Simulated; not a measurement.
## Al$_{2}$GaSb$_{3}$: phonon calculation

System: Al$_{2}$GaSb$_{3}$ (P3m1, 12 atoms in the cell).
Method: DFT PBE, scalar-relativistic, plane waves, PAW.

The structure was made by a generator, so it may or may not be a known phase. The run did not end well. Figures and captions count atoms from 1; the log counts them from 0 in places.

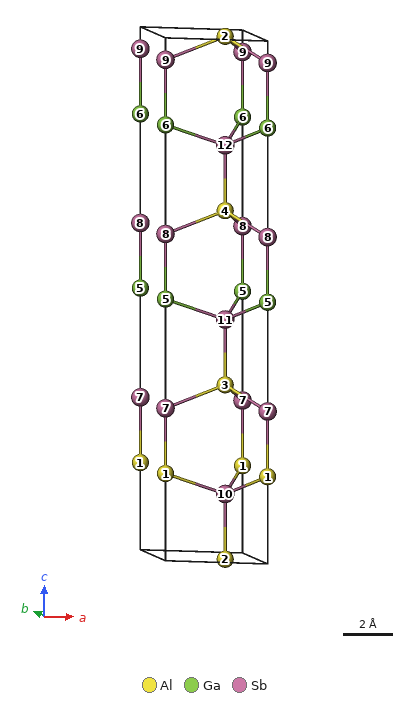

The input geometry (ball-and-stick view of the cell of the calculation, seen slightly off an axis; atoms are numbered from 1 in the order of the input). An atom can appear more than once, as a periodic image. Near neighbours in the periodic cell (some may lie outside the picture): Al has 4 Sb at 2.69 to 2.71 Å; Ga has 4 Sb at 2.69 to 2.70 Å; Sb has 4 Al at 2.69 to 2.71 Å; Sb has 3 Al at 2.69 Å and 1 Ga at 2.70 Å; Sb has 1 Al at 2.71 Å and 3 Ga at 2.69 Å.

**The input**
```yaml
crystal:
  lattice:
    - [4.385898812, 0.0, 0.0]
    - [-2.192949406, 3.7982997896, 0.0]
    - [0.0, 0.0, 21.6724458]
  atoms:
    - { symbol: Al, position: [0.0, 0.0, 0.166787] }
    - { symbol: Al, position: [0.6666666667, 0.3333333333, 0.999882] }
    - { symbol: Al, position: [0.6666666667, 0.3333333333, 0.333525] }
    - { symbol: Al, position: [0.6666666667, 0.3333333333, 0.666606] }
    - { symbol: Ga, position: [0.0, 0.0, 0.500435] }
    - { symbol: Ga, position: [0.0, 0.0, 0.833638] }
    - { symbol: Sb, position: [0.0, 0.0, 0.291554] }
    - { symbol: Sb, position: [0.0, 0.0, 0.624945] }
    - { symbol: Sb, position: [0.0, 0.0, 0.95815] }
    - { symbol: Sb, position: [0.6666666667, 0.3333333333, 0.124731] }
    - { symbol: Sb, position: [0.6666666667, 0.3333333333, 0.45839] }
    - { symbol: Sb, position: [0.6666666667, 0.3333333333, 0.791559] }
basis:
  ecutwfc: 420
kpoints:
  mp_grid: { grid: [12, 12, 2] }
hamiltonian:
  xc: pbe
scf:
  occupations: { method: fixed }
output:
  eigenvalues: true
phonons:
  method: dfpt
  dielectric: true
  rigid_motions: translations
```

Machine: 4 threads of Intel Xeon (Granite Rapids), 128 GiB of memory available, shared host.

Launch command:
```bash
dft run input.yaml --threads 4 --pin off --max-ram 8192MiB --backend cpu --events-out ev --progress --plain --runs-dir out
```

**Output**
```
Engine: dft, x86_64-unknown-linux-gnu
Pseudopotentials: kind: paw
Pseudopotential: Al, paw, valence charge 3, recommended cutoff 420 eV (normal), Al.paw
Pseudopotential: Ga, paw, valence charge 13, recommended cutoff 420 eV (normal), Ga.paw
Pseudopotential: Sb, paw, valence charge 15, recommended cutoff 420 eV (normal), Sb.paw
Functional definition: PBE
  parameter kappa = 0.804
  parameter beta = 0.06672455060314922
  exchange = pbe_x(kappa = kappa, mu = beta*pi^2/3)
  correlation = pbe_c(beta = beta)
Crystal: 12 atoms, lattice volume = 361.040 Å³
Basis set: ecut = 420 eV, 7099 PW (Γ), exchange–correlation on 60×60×300 points (8 copies of the dense FFT grid, shifted against one another)
Bands: 77, of which v1, the nominal top of the filled ones, is band 64 counted from 1 (63 counted from 0)
Symmetry: 6 space group operations
k-points: 86 of 288 (irreducible under 2 space group operations, time reversal used)
Non-local potential: Al, projectors of the file, l = 0: 2, l = 1: 2, l = 2: 1
Non-local potential: Ga, projectors of the file, l = 0: 2, l = 1: 2, l = 2: 3, l = 3: 1
Non-local potential: Sb, projectors of the file, l = 0: 2, l = 1: 2, l = 2: 2, l = 3: 2
PAW form: soft (Blöchl's): semilocal exchange-correlation on the pseudo side does not see the compensation charge
PAW one-centre angular grid: Al, 110 points (default); XC on 64 Gauss nodes
PAW one-centre angular grid: Ga, 590 points (default); XC on 64 Gauss nodes
PAW one-centre angular grid: Sb, 590 points (default); XC on 64 Gauss nodes
Initial density: superposition of atomic densities (neutral atoms: chi_scale 0, normalization atom), corrected by the library's trained network
Initial wavefunctions: pseudopotential atomic-orbital guess
Functional: x = pbe(κ = 0.804, μ = 0.2195149727645171), c = pbe(β = 0.06672455060314922)
SCF iter   1: F=—  HF=-48624.913095 eV  |F-HF|=—  |Δ(HF+E_count)|=         —  Δρ=1.33e-3  dr2=2.24e-2  ethr=1.77e-3  ⟨swp⟩=5.2  Hψ=21619  notcnv=0  defer=819
preconditioner: auto → Resta (q_TF=auto, 2.295 Å⁻¹)  ε∞=3.4  [insulator: Δε(μ)=0.252 eV  Ē_g=10.345 eV  n_scr=80 (ndim 8)  ℏωp=16.1 eV  f_vac=0.046  ε∞_Penn≈3.4]
SCF iter   2: F=—  HF=-48624.905751 eV  |F-HF|=—  |Δ(HF+E_count)|=   7.34e-3  Δρ=7.95e-4  dr2=5.67e-3  ethr=1.75e-5  ⟨swp⟩=2.9  Hψ=11155  notcnv=0  defer=946
SCF iter   3: F=—  HF=-48624.905615 eV  |F-HF|=—  |Δ(HF+E_count)|=   1.36e-4  Δρ=4.04e-4  dr2=1.83e-3  ethr=4.43e-6  ⟨swp⟩=2.6  Hψ=8580  notcnv=0  defer=946
SCF iter   4: F=—  HF=-48624.905827 eV  |F-HF|=—  |Δ(HF+E_count)|=   2.12e-4  Δρ=1.44e-4  dr2=2.57e-4  ethr=1.43e-6  ⟨swp⟩=2.1  Hψ=8279  notcnv=0  defer=946
SCF iter   5: F=—  HF=-48624.905842 eV  |F-HF|=—  |Δ(HF+E_count)|=   1.54e-5  Δρ=6.44e-5  dr2=3.83e-5  ethr=2.00e-7  ⟨swp⟩=2.0  Hψ=8968  notcnv=0  defer=805
SCF iter   6: F=—  HF=-48624.905864 eV  |F-HF|=—  |Δ(HF+E_count)|=   2.18e-5  Δρ=3.75e-5  dr2=1.55e-5  ethr=2.99e-8  ⟨swp⟩=2.0  Hψ=8968  notcnv=0  defer=635
SCF iter   7: F=—  HF=-48624.905865 eV  |F-HF|=—  |Δ(HF+E_count)|=   9.49e-7  Δρ=1.20e-5  dr2=9.39e-7  ethr=1.21e-8  ⟨swp⟩=2.0  Hψ=8968  notcnv=0  defer=588
SCF iter   8: F=—  HF=-48624.905944 eV  |F-HF|=—  |Δ(HF+E_count)|=   7.88e-5  Δρ=6.28e-6  dr2=5.61e-7  ethr=7.34e-10  ⟨swp⟩=2.3  Hψ=11587  notcnv=0  defer=582
SCF iter   9: F=—  HF=-48624.905944 eV  |F-HF|=—  |Δ(HF+E_count)|=   5.68e-8  Δρ=2.45e-6  dr2=2.43e-8  ethr=4.38e-10  ⟨swp⟩=2.0  Hψ=8968  notcnv=0  defer=582
SCF iter  10: F=—  HF=-48624.905944 eV  |F-HF|=—  |Δ(HF+E_count)|=   1.83e-8  Δρ=7.65e-7  dr2=3.18e-9  ethr=1.90e-11  ⟨swp⟩=2.0  Hψ=11555  notcnv=0  defer=582
SCF iter  11: F=—  HF=-48624.905944 eV  |F-HF|=—  |Δ(HF+E_count)|=   1.05e-8  Δρ=2.91e-7  dr2=1.14e-9  ethr=2.48e-12  ⟨swp⟩=2.0  Hψ=8108  notcnv=0  defer=582
SCF iter  12: F=—  HF=-48624.905944 eV  |F-HF|=—  |Δ(HF+E_count)|=   1.14e-9  Δρ=1.32e-7  dr2=2.19e-10  ethr=1.00e-12  ⟨swp⟩=2.1  Hψ=8317  notcnv=0  defer=582
SCF iter  13: F=-48624.905944 eV  HF=-48624.905944 eV  |F-HF|=0.00e0  |Δ(HF+E_count)|=  2.62e-10  Δρ=7.38e-8  dr2=3.39e-11  ethr=1.00e-12  ⟨swp⟩=16.3  Hψ=42957  notcnv=0
SCF 1 converged in 13 iterations: F = -48624.905944 eV  dr2 = 3.39e-11
  greatest PAW one-centre occupation: 0.995 electrons in one spin orbital (limit 2), on the Sb atom at site 11 (counted from 0), in its partial waves of l = 2
```

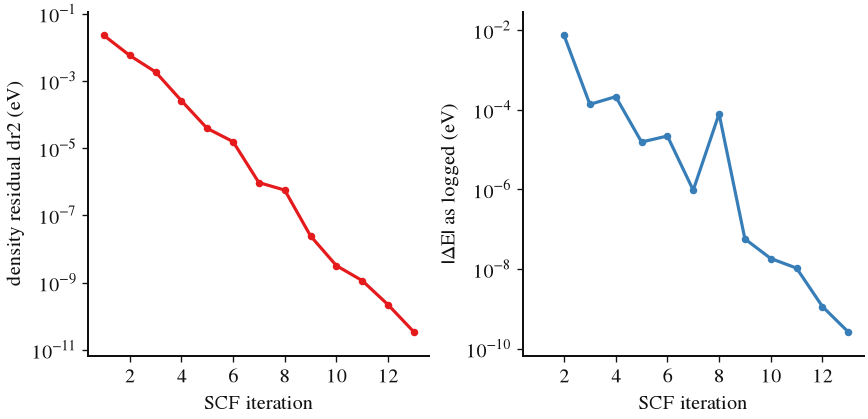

Convergence of the self-consistent field: density residual dr2 and size of the energy change against the SCF iteration. The run ended after 13 iterations.

```
DFPT response loops at Γ: preconditioner auto → Resta (q_TF=auto, 2.295 Å⁻¹)  ε∞=15.3 (no band partly filled); β = 1.00, the filter's whole step (`scf.mixing.beta` (0.50) is not read by the response loops at its default; to damp them type it under 1.00, their step now; it binds the ground state too); Broyden in place of MSR1
the run's response loops start from zero, take more passes and end by a threshold: the memory limit or budget leaves too little room for the subspace of the ground state's own states beside the solves, or none could be made (phonons.method)
```

**Outcome**

| quantity | value |
| --- | --- |
| outcome | stopped at the time limit |
| space group (tolerance 0.01 Å) | P3m1 (156) |
| wall time | 14 min (CPU time 54 min) |
| peak memory | 7.7 GiB |

**Diagnosis**

The run was cut off by its time limit, so the output is incomplete.
